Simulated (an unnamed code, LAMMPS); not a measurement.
# Aqueous Cs+ and SO4 2-, 1.9 mol of salt per kg of water at 330 K (94 atoms): cheaper and dearer calculations compared, part 3 of 4

One fixed geometry of aqueous Cs+ and SO4 2-, 1.9 mol of salt per kg of water at 330 K (94 atoms) is solved on a ladder of settings. A setting counts as converged where the r.m.s. difference of forces stays under 1 % of the r.m.s. force.

unnamed code; Kohn-Sham DFT, PBE+D4, PAW (set soft_2), plane waves.

The cell: 33 O, 1 S, 58 H and 2 Cs. The network of contacts between molecules at the start is that of the classical potential that made the cell. The concentration wasn't checked against solubility and may exceed it. The density was typed from a rule of thumb and may lie off the real one at this temperature. Only the Γ point is sampled in the main run, in a cell whose shortest periodic width is 10 Å.

So far. Step 6 (Own harder PAW set (930 eV)): Forces differ from the reference by 11 meV/Å r.m.s., 1.8 % of their size; the pressure by -0.059 GPa and the gap by +0.0052 eV. Step 7 (Cutoff 200 eV): Forces differ from the reference by 583 meV/Å r.m.s., 90 % of their size, far over a tolerance of 1 %; the energy by +2358 meV/atom, the pressure by -2.9 GPa and the gap by -0.42 eV. The setting is coarser than the default on purpose.

## 8. Functional PBE0+D4

PBE0 mixes in a quarter of exact exchange at all ranges. Besides, the parameters of the dispersion term change with the functional.

This step: Kohn-Sham DFT, PBE0+D4, PAW (set soft_2), plane waves (unnamed code).

File input.yaml:

```yaml
crystal:
  lattice:
    - [9.89209, 0.0, 0.0]
    - [0.0, 9.89209, 0.0]
    - [0.0, 0.0, 9.89209]
  atoms:
    [... the 94 atom lines of step 3 ...]
kpoints:
  mp_grid: { grid: [1, 1, 1] }
hamiltonian:
  xc: pbe0
  dispersion: d4
scf:
  occupations: { method: gaussian, width: 0.025 }
output:
  forces: true
  stress: true
  populations: intrinsic
  dos:
    method: { smearing: { sigma: 0.08 } }
    de: 0.1
    projected: { site_lists: { Cs: [Cs], H: [H], O: [O], S: [S] } }
  eigenvalues: true
```

Run with:

```sh
dft run input.yaml --threads 4 --pin off --max-ram 8192MiB --backend cpu --events-out ev --progress --plain --runs-dir out
```

Numbers of over 12 decimals in the logs are rounded to 6 here.

What it wrote:

```text
[...]
Crystal: 94 atoms, lattice volume = 967.975 Å³
Basis set: ecut = 420 eV, 18949 PW (Γ), exchange–correlation on 144×144×144 points (8 copies of the dense FFT grid, shifted against one another)
Bands: 234, of which v1, the nominal top of the filled ones, is band 140 counted from 1 (139 counted from 0)
Symmetry: 1 space group operations
[...]
k-points: 1
[...]
SCF iter   1: F=—  HF=-31905.515167 eV  |F-HF|=—  |Δ(HF+E_count)|=         —  Δρ=3.00e-3  dr2=8.37e-2  ethr=1.77e-3  ⟨swp⟩=15.0  Hψ=1381  notcnv=0
[...]
SCF iter   4: F=-31905.456871 eV  HF=-31905.457110 eV  |F-HF|=2.39e-4  |Δ(HF+E_count)|=   1.91e-3  Δρ=2.64e-4  dr2=3.99e-4  ethr=1.20e-6  ⟨swp⟩=3.0  Hψ=429  notcnv=0
SCF 1 stopped early in 4 iterations: F = -31905.456871 eV  dr2 = 3.99e-4
[...]
Exchange kernel: α = 0.2500, full range, Wigner–Seitz truncation, v(0) = 3353.6597 eV·Å³, q-mesh 1×1×1, nearest image of the exchange supercell L = 9.89 Å, pair-density grid 48×48×48, without the augmentation charges, whose exchange is taken in its separable form (sized by the pseudopotential files, 72×72×72 at the most)
Frozen-core exchange: fock
SCF iter   1: F=—  HF=-31911.842854 eV  |F-HF|=—  |Δ(HF+E_count)|=         —  Δρ=5.63e-3  dr2=2.22e-1  ethr=1.42e-6  ⟨swp⟩=14.0  Hψ=1373  notcnv=0
[...]
SCF iter   6: F=-31911.875704 eV  HF=-31911.875710 eV  |F-HF|=6.47e-6  |Δ(HF+E_count)|=   1.22e-4  Δρ=4.78e-5  dr2=1.59e-5  ethr=4.41e-9  ⟨swp⟩=4.0  Hψ=942  notcnv=0
SCF 2 stopped early in 6 iterations: F = -31911.875704 eV  dr2 = 1.59e-5
[...]
hybrid outer 1: dexx = +1.162e-1 eV, tail = 1.15e-4 eV
[...]
Frozen-core exchange: fock
SCF iter   1: F=—  HF=-31911.875055 eV  |F-HF|=—  |Δ(HF+E_count)|=         —  Δρ=3.11e-5  dr2=4.49e-6  ethr=2.05e-7  ⟨swp⟩=10.0  Hψ=695  notcnv=0
[...]
SCF iter   5: F=-31911.875056 eV  HF=-31911.875056 eV  |F-HF|=3.78e-10  |Δ(HF+E_count)|=   8.71e-9  Δρ=4.69e-7  dr2=4.72e-9  ethr=1.00e-11  ⟨swp⟩=3.0  Hψ=480  notcnv=0
SCF 3 converged in 5 iterations: F = -31911.875056 eV  dr2 = 4.72e-9
[...]
Free energy (F): -31911.875056 eV
Frozen-core exchange: fock
[...]
Internal energy: -31911.875056 eV  (E = F + TS)
E sigma→0 (E₀):  -31911.875056 eV
Fermi energy:    0.502078 eV
[...]
Σ components = -31911.875056   (vs F -31911.875056, Δ=-3.64e-12)
--- Forces (eV/Å), atoms counted from 1 ---
  atom   1  O      0.87428402    -1.95007973    -0.73264557
  atom   2  S     -3.07756187     0.48618754     1.51863930
  atom   3  O     -0.91045237    -0.34417554    -0.06292625
  atom   4  O      0.66282407    -0.83499450    -1.13520136
[...]
atom  94  Cs     0.20466032    -0.14165215     0.02318873
  max |Σ_I F_I| component: 7.99e-5 eV/Å
--- Stress (GPa, compression-positive) ---
       -2.986929       0.345290       0.301698
        0.345290      -2.232637       0.473861
        0.301698       0.473861      -2.224352
  P = ⅓ Tr σ = -2.4813 GPa (-24.813 kbar)
--- Band table (eV) ---
[...]
--- intrinsic populations: 94 sites ---
  site symbol       q [e]
     0      O      6.8991
     1      S      3.4299
     2      O      6.9409
[...]
93     Cs      8.0976
  spilling = -0.000000 (of n_electrons = 280.000000)
```

Wall time 1.8 min (4 threads of Arm Neoverse V1, shared host); peak memory 2.2 GiB; 6.6 min of CPU time.

Forces differ from the reference by 367 meV/Å r.m.s., 57 % of their size; the pressure by -2.5 GPa and the gap by +2.6 eV. The program warns that the dispersion model switches parameters near this geometry, so part of the change in forces and pressure may be an artefact.

## 9. K-mesh 2×2×2

A denser mesh tests the sampling of the Brillouin zone.

This step: Kohn-Sham DFT, PBE+D4, PAW (set soft_2), plane waves (unnamed code).

input.yaml, the sections that differ from step 8:

```yaml
kpoints:
  mp_grid: { grid: [2, 2, 2] }
hamiltonian:
  xc: pbe
  dispersion: d4
output:
  forces: true
  stress: true
  populations: intrinsic
  dos:
    method: { smearing: { sigma: 0.1 } }
    de: 0.1
    projected: { site_lists: { Cs: [Cs], H: [H], O: [O], S: [S] } }
  eigenvalues: true
# crystal, scf: as in step 8
```

What it wrote:

```text
[...]
Crystal: 94 atoms, lattice volume = 967.975 Å³
Basis set: ecut = 420 eV, 18949 PW (Γ), exchange–correlation on 144×144×144 points (8 copies of the dense FFT grid, shifted against one another)
Bands: 234, of which v1, the nominal top of the filled ones, is band 140 counted from 1 (139 counted from 0)
Symmetry: 1 space group operations
[...]
k-points: 8
[...]
SCF iter   1: F=—  HF=-31905.857258 eV  |F-HF|=—  |Δ(HF+E_count)|=         —  Δρ=3.11e-3  dr2=8.75e-2  ethr=1.77e-3  ⟨swp⟩=6.0  Hψ=8839  notcnv=0  defer=394
[...]
SCF iter   8: F=—  HF=-31905.789201 eV  |F-HF|=—  |Δ(HF+E_count)|=   3.91e-7  Δρ=4.64e-6  dr2=1.90e-7  ethr=3.78e-10  ⟨swp⟩=2.5  Hψ=2301  notcnv=0  defer=707
SCF iter   9: F=-31905.789201 eV  HF=-31905.789201 eV  |F-HF|=5.12e-9  |Δ(HF+E_count)|=   1.27e-8  Δρ=1.55e-6  dr2=1.99e-8  ethr=3.57e-11  ⟨swp⟩=16.4  Hψ=12603  notcnv=0
[...]
SCF 1 converged in 9 iterations: F = -31905.789201 eV  dr2 = 1.99e-8
[...]
SCF converged after 9 iterations
Free energy (F): -31905.789201 eV
[...]
Internal energy: -31905.789201 eV  (E = F + TS)
E sigma→0 (E₀):  -31905.789201 eV
Fermi energy:    1.018668 eV
[...]
Σ components = -31905.789201   (vs F -31905.789201, Δ=0.00e0)
--- Forces (eV/Å), atoms counted from 1 ---
  atom   1  O      1.12103806    -2.12642480    -1.87514757
  atom   2  S     -2.87058310     0.25795437     1.44305325
  atom   3  O     -2.01143799    -0.14324787    -0.00656638
  atom   4  O      0.83189362    -1.65190727    -0.29833456
[...]
atom  94  Cs     0.21618376    -0.16076610     0.02724778
  max |Σ_I F_I| component: 2.92e-5 eV/Å
--- Stress (GPa, compression-positive) ---
       -0.556404       0.256135       0.283843
        0.256135       0.174957       0.275295
        0.283843       0.275295       0.284968
  P = ⅓ Tr σ = -0.0322 GPa (-0.322 kbar)
--- Band table (eV; the first three rows and the last of 8) ---
[...]
--- intrinsic populations: 94 sites ---
  site symbol       q [e]
     0      O      6.8648
     1      S      3.4938
     2      O      6.9063
[...]
93     Cs      8.1176
  spilling = 0.000000 (of n_electrons = 280.000000)
```

Elapsed: 74 s, on 4 threads; peak memory 4.8 GiB; 4.9 min of CPU time.

Forces differ from the reference by 4.0 meV/Å r.m.s., 0.62 % of their size, within a tolerance of 1 %; the energy by -0.64 meV/atom and the pressure by -0.021 GPa.

## 10. Support functions low

With localised support functions most steps grow linearly with size, though the diagonalisation grows faster unless the density matrix is cut; this run measures error and cost at this size.

This step: Kohn-Sham DFT, PBE+D4, PAW (set soft_2), localised support functions (low) (unnamed code).

input.yaml, the sections that differ from step 9:

```yaml
kpoints:
  mp_grid: { grid: [1, 1, 1] }
scf:
  occupations: { method: gaussian, width: 0.025 }
  eigensolver: { kind: { support_functions: { accuracy: low } } }
  max_iter: 150
output:
  forces: true
  stress: true
  populations: true
  dos:
    method: { smearing: { sigma: 0.1 } }
    de: 0.1
    projected: { site_lists: { Cs: [Cs], H: [H], O: [O], S: [S] } }
  eigenvalues: true
# crystal, hamiltonian: as in step 9
```

What it wrote:

```text
Warning: scf.eigensolver.kind.support_functions: disabling space-group detection — the functions' gradient is summed over unrotated k-points, so no spatial operation reduces the k-mesh or symmetrises the density; time reversal is kept, so that k and −k are solved as one point where they differ and the mesh holds both, and exact exchange and, on two spinor components, a DFT+U term hold to it where the run has them: [...]
settings of this run that can trade accuracy for cost: scf.eigensolver.kind.support_functions; scf.eigensolver.kind.support_functions.accuracy: low [...]
[...]
Crystal: 94 atoms, lattice volume = 967.975 Å³
Basis set: ecut = 420 eV, 18949 PW (Γ), exchange–correlation on 144×144×144 points (8 copies of the dense FFT grid, shifted against one another)
Bands: 168, of which v1, the nominal top of the filled ones, is band 140 counted from 1 (139 counted from 0)
Symmetry: 1 space group operations
k-points: 1
[...]
SCF iter   1: F=—  HF=-31903.161082 eV  |F-HF|=—  |Δ(HF+E_count)|=         —  Δρ=9.58e-2  dr2=8.31e1  ethr=1.00e-1
[...]
SCF iter  11: F=—  HF=-31906.253643 eV  |F-HF|=—  |Δ(HF+E_count)|=   1.88e-3  Δρ=4.24e-5  dr2=3.96e-5  ethr=9.25e-8  κ⁻¹=4.4e-5(r=7)
SCF iter  12: F=-31906.255058 eV  HF=-31906.255057 eV  |F-HF|=6.12e-8  |Δ(HF+E_count)|=   1.41e-3  Δρ=2.36e-5  dr2=1.05e-5  ethr=1.41e-8
[...]
SCF 1 converged in 12 iterations: F = -31906.268778 eV  dr2 = 1.05e-5
[...]
output.dos: on the support functions the solved levels are converged up to 5.655 eV from the Fermi level, so that the curves end at 5.021 eV, below the run's highest bands: a larger scf.n_extra_bands or scf.max_iter (beside forces or a stress its default or more) can extend them
SCF converged after 12 iterations
[...]
Free energy (F): -31906.268778 eV
[...]
Internal energy: -31906.268778 eV  (E = F + TS)
E sigma→0 (E₀):  -31906.268778 eV
Fermi energy:    1.020289 eV
[...]
Σ components = -31906.268778   (vs F -31906.268778, Δ=0.00e0)
--- Forces (eV/Å), atoms counted from 1 ---
  atom   1  O      1.13219085    -2.11871074    -1.87183341
  atom   2  S     -2.86809340     0.25565753     1.45208316
  atom   3  O     -2.01287431    -0.14149753    -0.00576400
  atom   4  O      0.81917289    -1.64790321    -0.31362826
[...]
atom  94  Cs     0.21375633    -0.15743547     0.02658347
  max |Σ_I F_I| component: 2.21e-3 eV/Å
--- Stress (GPa, compression-positive) ---
       -0.612458       0.262978       0.283357
        0.262988       0.113788       0.289170
        0.283353       0.289162       0.248306
  P = ⅓ Tr σ = -0.0835 GPa (-0.835 kbar)
--- Band table (eV) ---
[...]
--- Löwdin populations: 94 sites ---
  site symbol       q [e]
     0      O      6.7332
     1      S      3.4501
     2      O      6.7739
[...]
93     Cs      8.1129
  spilling = 0.011466 (of n_electrons = 280.000000)
[...]
```

It took 79 s on 4 threads; peak memory 1.8 GiB.

The program notes that the band table was not solved further than the SCF left it and it switched symmetry off.

Keys that differ from the reference: support_functions.accuracy = "low" and scf.max_iter = 150.

Forces differ from the reference by 12 meV/Å r.m.s., 1.8 % of their size, over a tolerance of 1 %; the energy by -5.7 meV/atom and the pressure by -0.072 GPa.

## 11. Dispersion D3(BJ)+ATM

One dispersion term is swapped for another; the reference holds D4. Such a term doesn't depend on the density, so the levels stay.

This step: Kohn-Sham DFT, PBE+D3(BJ) with three-body term, PAW (set soft_2), plane waves (unnamed code).

input.yaml, the sections that differ from step 10:

```yaml
hamiltonian:
  xc: pbe
  dispersion: d3bjatm
scf:
  occupations: { method: gaussian, width: 0.025 }
output:
  forces: true
  stress: true
  populations: intrinsic
  dos:
    method: { smearing: { sigma: 0.15 } }
    de: 0.1
    projected: { site_lists: { Cs: [Cs], H: [H], O: [O], S: [S] } }
  eigenvalues: true
# crystal, kpoints: as in step 10
```

What it wrote:

```text
[...]
Crystal: 94 atoms, lattice volume = 967.975 Å³
Basis set: ecut = 420 eV, 18949 PW (Γ), exchange–correlation on 144×144×144 points (8 copies of the dense FFT grid, shifted against one another)
Bands: 234, of which v1, the nominal top of the filled ones, is band 140 counted from 1 (139 counted from 0)
Symmetry: 1 space group operations
[...]
k-points: 1
[...]
SCF iter   1: F=—  HF=-31906.115991 eV  |F-HF|=—  |Δ(HF+E_count)|=         —  Δρ=3.13e-3  dr2=8.90e-2  ethr=1.77e-3  ⟨swp⟩=6.0  Hψ=1104  notcnv=0  defer=51
[...]
SCF iter   8: F=—  HF=-31906.048258 eV  |F-HF|=—  |Δ(HF+E_count)|=   3.47e-7  Δρ=4.41e-6  dr2=1.71e-7  ethr=3.79e-10  ⟨swp⟩=3.0  Hψ=288  notcnv=0  defer=87
SCF iter   9: F=-31906.048258 eV  HF=-31906.048258 eV  |F-HF|=4.02e-9  |Δ(HF+E_count)|=   1.29e-8  Δρ=1.51e-6  dr2=1.89e-8  ethr=3.57e-11  ⟨swp⟩=15.0  Hψ=1657  notcnv=0
SCF 1 converged in 9 iterations: F = -31906.048258 eV  dr2 = 1.89e-8
[...]
SCF converged after 9 iterations
Free energy (F): -31906.048258 eV
[...]
Internal energy: -31906.048258 eV  (E = F + TS)
E sigma→0 (E₀):  -31906.048258 eV
Fermi energy:    1.020510 eV
[...]
Σ components = -31906.048258   (vs F -31906.048258, Δ=0.00e0)
--- Forces (eV/Å), atoms counted from 1 ---
  atom   1  O      1.13278964    -2.12692055    -1.86763595
  atom   2  S     -2.86531974     0.25017012     1.45277674
  atom   3  O     -2.01109078    -0.14563655    -0.00536794
  atom   4  O      0.81877498    -1.64504017    -0.31259741
[...]
atom  94  Cs     0.21498171    -0.16392588     0.03274406
  max |Σ_I F_I| component: 2.26e-5 eV/Å
--- Stress (GPa, compression-positive) ---
       -0.537239       0.258099       0.289460
        0.258099       0.191025       0.276883
        0.289460       0.276882       0.325788
  P = ⅓ Tr σ = -0.0068 GPa (-0.068 kbar)
--- Band table (eV) ---
[...]
--- intrinsic populations: 94 sites ---
  site symbol       q [e]
     0      O      6.8650
     1      S      3.4938
     2      O      6.9063
[...]
93     Cs      8.1093
  spilling = 0.000000 (of n_electrons = 280.000000)
```

The job ended after 11 s (4 threads; peak memory 1.1 GiB; 44 s of CPU time).

Forces differ from the reference by 5.6 meV/Å r.m.s., 0.87 % of their size.

## 12. A repeat

The input is that of the reference in all keys that bear on the result, so the run is a repeat.

This step: Kohn-Sham DFT, PBE+D4, PAW (set soft_2), plane waves (unnamed code).

input.yaml: that of step 11 with these lines changed.

```diff
@@ -11,3 +11,3 @@
   xc: pbe
-  dispersion: d3bjatm
+  dispersion: d4
 scf:
@@ -17,3 +17,3 @@
   stress: true
-  populations: intrinsic
+  populations: true
   dos:
```

What it wrote:

```text
[...]
Crystal: 94 atoms, lattice volume = 967.975 Å³
Basis set: ecut = 420 eV, 18949 PW (Γ), exchange–correlation on 144×144×144 points (8 copies of the dense FFT grid, shifted against one another)
Bands: 234, of which v1, the nominal top of the filled ones, is band 140 counted from 1 (139 counted from 0)
Symmetry: 1 space group operations
[...]
k-points: 1
[...]
SCF iter   1: F=—  HF=-31905.796685 eV  |F-HF|=—  |Δ(HF+E_count)|=         —  Δρ=3.13e-3  dr2=8.90e-2  ethr=1.77e-3  ⟨swp⟩=6.0  Hψ=1104  notcnv=0  defer=51
[...]
SCF iter   9: F=-31905.728953 eV  HF=-31905.728953 eV  |F-HF|=4.01e-9  |Δ(HF+E_count)|=   1.29e-8  Δρ=1.51e-6  dr2=1.89e-8  ethr=3.57e-11  ⟨swp⟩=15.0  Hψ=1657  notcnv=0
[...]
SCF 1 converged in 9 iterations: F = -31905.728953 eV  dr2 = 1.89e-8
[...]
SCF converged after 9 iterations
Free energy (F): -31905.728953 eV
[...]
Internal energy: -31905.728953 eV  (E = F + TS)
E sigma→0 (E₀):  -31905.728953 eV
Fermi energy:    1.020510 eV
[...]
--- Forces (eV/Å), atoms counted from 1 ---
  atom   1  O      1.13138828    -2.11966484    -1.87102980
  atom   2  S     -2.86670355     0.25213734     1.45224286
  atom   3  O     -2.00984648    -0.14318613    -0.00606195
  atom   4  O      0.82065591    -1.64412008    -0.31519239
  atom   5  O      2.05449126     2.15671188     1.57386535
  atom   6  O     -0.11067727    -0.29824053    -0.71153959
  atom   7  H      0.23311279    -0.27515755    -0.07418001
  atom   8  H     -0.12815404    -0.20346799     0.24448551
  atom   9  O      0.24149789     0.35059464    -0.28424069
  atom  10  H     -0.31320544     0.03029076    -0.43703116
  atom  11  H      0.08715691    -0.39815188     0.14620161
  atom  12  O      0.33640053     0.31074543     0.54187526
  atom  13  H     -0.10220151    -0.42768270    -0.70153989
  atom  14  H      0.19047923     0.45231404     0.01308404
[...]
atom  93  Cs     0.61689553    -0.99893006     0.26533272
  atom  94  Cs     0.21377027    -0.15804263     0.02659092
  max |Σ_I F_I| component: 2.26e-5 eV/Å
--- Stress (GPa, compression-positive) ---
       -0.542058       0.259054       0.285452
        0.259053       0.184393       0.280757
        0.285452       0.280757       0.322687
  P = ⅓ Tr σ = -0.0117 GPa (-0.117 kbar)
--- Band table (eV) ---
[...]
--- Löwdin populations: 94 sites ---
  site symbol       q [e]
     0      O      6.7336
     1      S      3.4497
     2      O      6.7744
[...]
93     Cs      8.1130
  spilling = 0.011444 (of n_electrons = 280.000000)
```

The job ended after 12 s (4 threads; peak memory 1.1 GiB).

Forces differ from the reference by 0 meV/Å r.m.s., 0 % of their size.

## 13. Cost against change

Differences are against the plane-wave reference (Kohn-Sham DFT, PBE+D4, PAW (set soft_2), plane waves), whose r.m.s. force component is 0.646 eV/Å. Energies are set beside the reference only for runs with its functional, potentials and electron count. The program adds a Pulay correction for the finite basis to its stress, so pressure follows the cutoff otherwise than in a code without one. Times are for 4 threads of Arm Neoverse V1, shared host. The reference's time includes Bader charges and grids, which some other runs skip.

```
                        run  Δ force, r.m.s. (meV/Å)  share of r.m.s. force (%)  Δ energy (meV/atom)  Δ pressure (GPa)  Δ gap (eV)  cycles     time  host memory (GiB)
                  reference                        -                          -                    -                 -           -       9  5.5 min                1.1
              accuracy high                    0.008                     0.0012                    0                 0           0      11     14 s                1.1
      functional HSE06+D4 ‡                      365                       56.6                    -             -2.41        1.83      15  1.8 min                2.2
own harder PAW set (930 eV)                     11.3                       1.75                    -           -0.0587      0.0052      12     46 s                3.3
              cutoff 200 eV                      583                       90.2                 2358             -2.89      -0.415       9    6.4 s               0.54
       functional PBE0+D4 ‡                      367                       56.8                    -             -2.47        2.61      15  1.8 min                2.2
               k-mesh 2×2×2                     4.01                      0.621               -0.641           -0.0205      0.0014       9     74 s                4.8
      support functions low                     11.8                       1.82                -5.74           -0.0718     -4.0e-4      12     79 s                1.8
      dispersion D3(BJ)+ATM                     5.65                      0.874                    -            0.0049           0       9     11 s                1.1
    repeat of the reference                        0                          0                    0                 0           0       9     12 s                1.1
```

‡ The program warns that the dispersion model switches parameters near this geometry, so part of these differences may be an artefact.

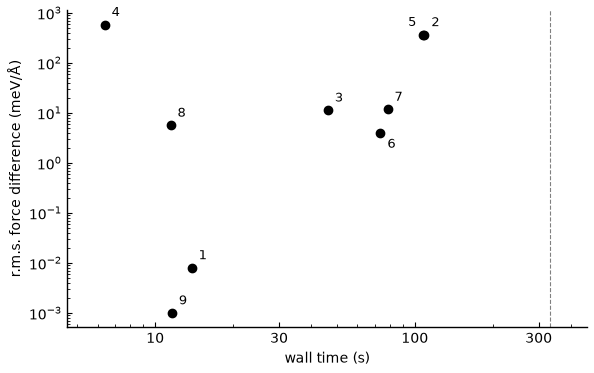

Force difference from the reference against wall time; the dashed line marks the reference's time. Points: 1 accuracy high; 2 functional HSE06+D4; 3 own harder PAW set (930 eV); 4 cutoff 200 eV; 5 functional PBE0+D4; 6 k-mesh 2×2×2; 7 support functions low; 8 dispersion D3(BJ)+ATM; 9 repeat of the reference.

(Continued in part 4 of 4.)

[Logs are printed without paths, hosts, clocks, repeated set-up lines and the standing remarks that a program may print on its own settings, such as how far it seeks lower states.]

[Hosts, paths, dates, database ids (printed as entryN), source tags and the programs' standing remarks are cut or masked in the printed files.]
